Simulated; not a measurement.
# Calculations on C2H8BN and related structures

**1. Relaxation**

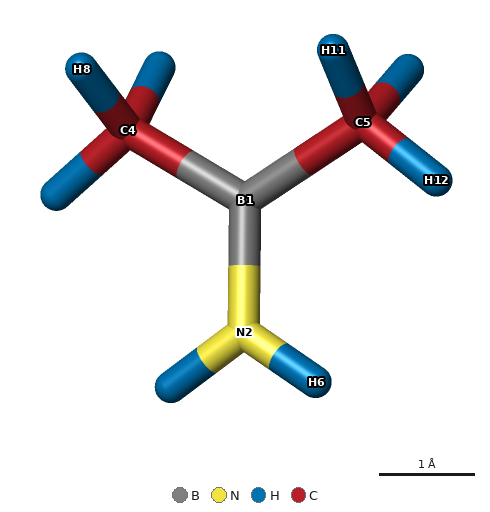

This is the input geometry for a relaxation of C2H8BN. A stick model, seen at a tilt.

It is one of the separated products of a reaction.

Level of theory: RKS PBE0-D4/def2-TZVP.

Input
```yaml
crystal:
  periodic: [false, false, false]
  atoms:
    - {symbol: B, position_ang: [0.696388, 1.537026, 1.190105]}
    - {symbol: N, position_ang: [-0.568856, 1.252632, 0.670737]}
    - {symbol: H, position_ang: [-0.923933, 0.314259, 0.564184]}
    - {symbol: C, position_ang: [1.639204, 0.349905, 1.632206]}
    - {symbol: C, position_ang: [1.172570, 3.036312, 1.322606]}
    - {symbol: H, position_ang: [-1.211165, 1.968412, 0.376285]}
    - {symbol: H, position_ang: [1.167879, -0.634550, 1.575610]}
    - {symbol: H, position_ang: [2.539278, 0.324357, 1.007180]}
    - {symbol: H, position_ang: [1.996145, 0.493946, 2.657276]}
    - {symbol: H, position_ang: [1.377859, 3.281323, 2.370562]}
    - {symbol: H, position_ang: [2.118109, 3.193704, 0.792567]}
    - {symbol: H, position_ang: [0.453420, 3.769331, 0.946323]}
basis:
  gaussian: {orbitals: def2-TZVP}
hamiltonian: {xc: pbe0, dispersion: d4}
relax: {f_tol: 0.005, max_steps: 200}
```

### Where does the relaxation end?

The largest moves after the best rigid fit, 0.095 Å, are those of H8 and H9. Largest moves by element: H 0.095 Å, C 0.013 Å, N 0.013 Å, B 0.003 Å. The energy falls by 0.10 kJ/mol in 10 geometry steps. The largest force component goes from 0.15 to 0.0045 eV/Å. The forces were under the threshold at step 3 (counted from 0), but the run went on from there.

Final geometry:

```xyz
12

B     0.6985    1.5357    1.1897
N    -0.5739    1.2557    0.6823
H    -0.9329    0.3216    0.5825
C     1.6384    0.3492    1.6349
C     1.1766    3.0345    1.3102
H    -1.2152    1.9698    0.3822
H     1.1997   -0.6439    1.5037
H     2.5808    0.3733    1.0769
H     1.9169    0.4533    2.6892
H     1.4314    3.2753    2.3480
H     2.0957    3.1938    0.7360
H     0.4408    3.7684    0.9700
```

After the run, drawn alike:

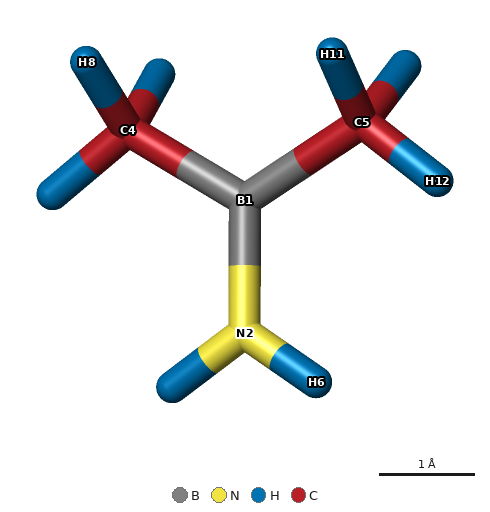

**2. Relaxation**

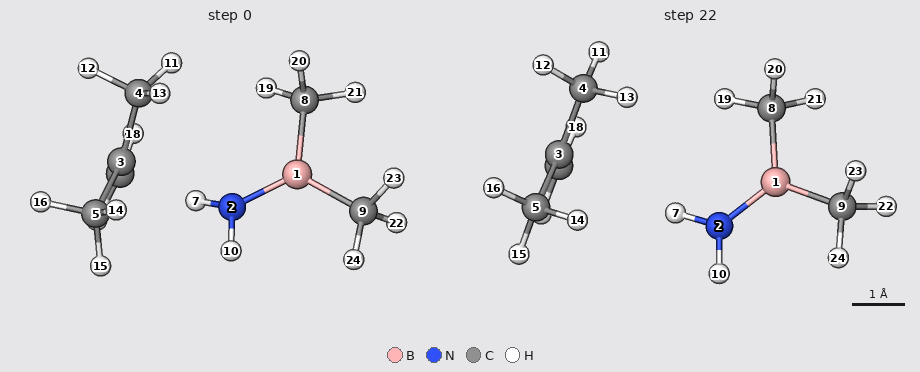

The structure of C$_{6}$H$_{16}$BN (started from a transition state, displaced along its imaginary mode) before (left) and after (right) a relaxation, at one scale.

Style: ball-and-stick. Shown at a tilt.

All numbers below come from RKS PBE0-D4/def2-TZVP. Set-up: force threshold 0.005 eV/Å; at most 200 steps.

Summarise the run.

Answer. The atom that moves furthest after the best rigid fit is an H atom (0.87 Å). By element the largest moves are H 0.87 Å, N 0.66 Å, C 0.46 Å, B 0.39 Å. Among the contacts that change: H–N 1.072 → 1.009 Å, B–N 1.421 → 1.397 Å, H–N 1.025 → 1.006 Å, C–C 1.314 → 1.331 Å. Among the angles between lasting bonds that change: B–N–H 112.9° → 122.8°, C–C–H 101.8° → 110.6°, C–C–H 116.5° → 110.4°. Among other motions, groups turn about C–C by about 30°, C–C by about 30°, B–N by about 25°. After 20 accepted moves (22 points after the start) the energy has fallen by 157.1 kJ/mol. The largest force component goes from 2.5 to 0.0038 eV/Å. The line search rejected the trial steps at points 7, 8 of the run, counted from 0. The run took about 30 s of wall time on a shared GPU.

**3. Reaction**

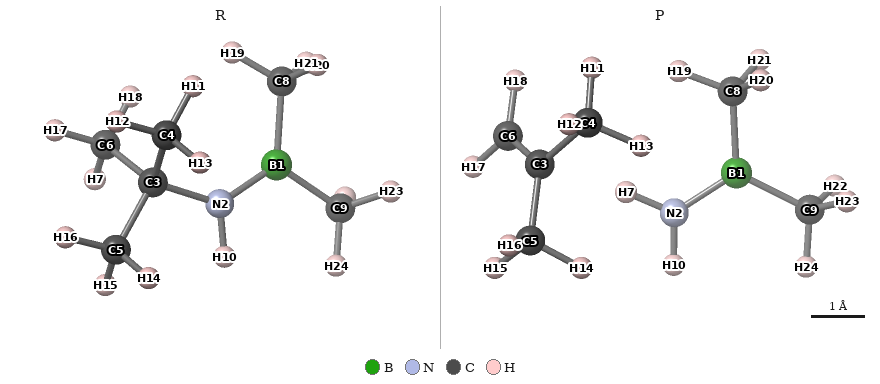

Reactant (R) and product (P) of one elementary step of C₆H₁₆BN. A ball-and-stick model, seen at a tilt.

Stationary points at PBE0-D4/def2-TZVP, single-point energies with CCSD(T)/CBS, B2PLYP, wB97M-V, CCSD(T) (def2-TZVPP where no basis is named). The energies are electronic, without zero-point or thermal terms, and both ends are the minima reached downhill from the saddle, with any fragments still in contact. CCSD(T)/CBS stands for a frozen-core estimate: MP2 correlation extrapolated from def2-TZVPP and def2-QZVPP, CCSD(T) minus MP2 from the smaller set.

R:
```xyz
24

B     0.7088    1.0558    0.8173
N    -0.2344    0.6851   -0.1500
C    -0.6453   -0.6147   -0.6889
C     0.5545   -1.3638   -1.2636
C    -1.6406   -0.3469   -1.8130
C    -1.3320   -1.4503    0.3902
H    -2.2031   -0.9203    0.7821
C     1.6460    0.0474    1.5944
C     0.8550    2.5992    1.1327
H    -0.7499    1.4455   -0.5660
H     1.2970   -1.5801   -0.4957
H     0.2363   -2.3123   -1.7038
H     1.0356   -0.7667   -2.0416
H    -1.1791    0.2494   -2.6050
H    -2.5152    0.1922   -1.4369
H    -1.9876   -1.2835   -2.2532
H    -1.6655   -2.4081   -0.0176
H    -0.6589   -1.6530    1.2237
H     1.3375   -0.9980    1.6009
H     2.6489    0.0834    1.1506
H     1.7724    0.3665    2.6334
H     0.5637    2.8028    2.1696
H     1.8994    2.9195    1.0518
H     0.2565    3.2507    0.4889
```

P:
```xyz
24

B     0.6984    1.5348    1.1918
N    -0.5673    1.2526    0.6722
C    -0.9693   -1.6580   -1.0885
C     0.4972   -1.8057   -1.3372
C    -1.7272   -0.8944   -2.1271
C    -1.5606   -2.1601   -0.0071
H    -0.9235    0.3148    0.5646
C     1.6397    0.3460    1.6325
C     1.1764    3.0333    1.3260
H    -1.2087    1.9695    0.3786
H     0.9878   -2.3820   -0.5525
H     0.6776   -2.3008   -2.2970
H     0.9763   -0.8228   -1.3934
H    -1.3221    0.1181   -2.2285
H    -2.7887   -0.8225   -1.8866
H    -1.6265   -1.3708   -3.1077
H    -2.6266   -2.0468    0.1595
H    -0.9994   -2.7111    0.7399
H     1.1672   -0.6378    1.5748
H     2.5397    0.3201    1.0074
H     1.9969    0.4884    2.6577
H     1.3821    3.2769    2.3742
H     2.1221    3.1902    0.7961
H     0.4582    3.7677    0.9506
```

Predict the saddle point between them and the barrier.

Counted by bonded pieces, R holds C₆H₁₆BN and P holds C₂H₈BN + C₄H₈. From R over the saddle to P, a bond forms: N2–H7 (2.71 → 1.44 → 1.01 Å). Bonds break: N2–C3 (1.47 → 2.16 → 3.43 Å), C6–H7 (1.09 → 1.33 → 2.62 Å). The saddle has one imaginary mode, 2086i cm⁻¹. With CCSD(T)/CBS the barrier is 3.79 eV from R and 3.25 eV from P, and P lies 0.54 eV above R.

```
      level  barrier from R (eV)  barrier from P (eV)  P less R (eV)
CCSD(T)/CBS                 3.79                 3.25           0.54
     B2PLYP                 3.61                 3.23           0.38
    wB97M-V                 3.71                 3.18           0.53
    CCSD(T)                 3.80                 3.26           0.54
```

Against CCSD(T)/CBS, CCSD(T) comes closest on the barrier from R (+0.01 eV) and B2PLYP misses most (−0.18 eV).

Saddle geometry:

```xyz
24

B     0.6609    1.2138    0.9263
N    -0.4208    0.7568    0.1400
C    -0.7989   -1.1149   -0.8687
C     0.5871   -1.5238   -1.2118
C    -1.6200   -0.5336   -1.9645
C    -1.4545   -1.6513    0.2671
H    -1.1112   -0.4173    0.6067
C     1.7185    0.1823    1.5139
C     0.8536    2.7474    1.2803
H    -1.0098    1.4981   -0.2294
H     1.1745   -1.7532   -0.3260
H     0.5020   -2.4456   -1.8031
H     1.1023   -0.7745   -1.8104
H    -1.0573    0.1737   -2.5719
H    -2.5206   -0.0568   -1.5778
H    -1.9384   -1.3661   -2.6047
H    -2.5356   -1.7338    0.2373
H    -0.9245   -2.3828    0.8664
H     1.3065   -0.8100    1.7163
H     2.5394    0.0468    0.7973
H     2.1805    0.5467    2.4356
H     0.7284    2.9026    2.3590
H     1.8760    3.0752    1.0566
H     0.1619    3.4200    0.7654
```

The saddle point in the same view, with dashed sticks for the bonds that form or break:

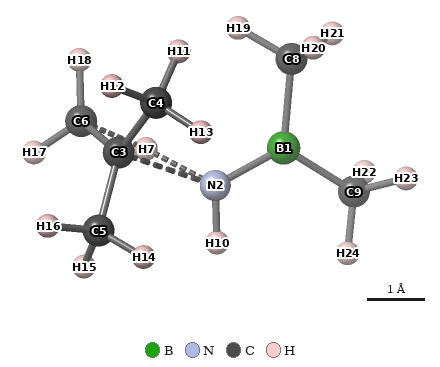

Hardware used for the timed runs behind this: one NVIDIA H100 GPU, with 6 threads (processor not recorded). Some GPUs were shared, and the program was a development build.
